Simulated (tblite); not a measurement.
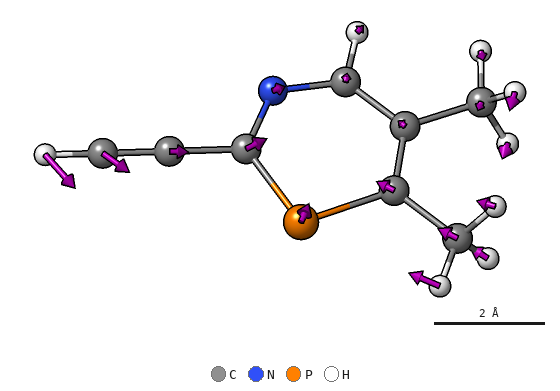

A relaxation of C8H8NP. The starting structure is drawn; purple arrows show the displacements, magnified 5 times. The two geometries are superimposed by the best rigid fit.

Style: ball-and-stick. Shown at a tilt.

The calculation used tblite, GFN2-xTB geometry optimisation, gas phase. 

Question: Atoms of which element are displaced furthest, and by how much?

Answer: Hydrogen: up to 0.18 Å, against 0.13 Å for carbon.

Question: What happened in the run?

Answer: Over 47 geometry steps the energy falls by 0.313 eV. The largest move after the best rigid fit is that of an H atom, 0.18 Å. Largest moves by element: H 0.18 Å, C 0.13 Å, P 0.09 Å, N 0.06 Å. Some distances before and after: C–P 1.855 → 1.749 Å, C–P 1.819 → 1.764 Å, C–N 1.353 → 1.313 Å, C–C 1.414 → 1.396 Å. Among the angles between lasting bonds that change: C–C–P 118.4° → 115.9°, C–C–H 112.6° → 110.5°, N–C–C 129.0° → 127.0°. Cost: 0.33 s on 1 thread of Arm Neoverse V2, on a shared host.
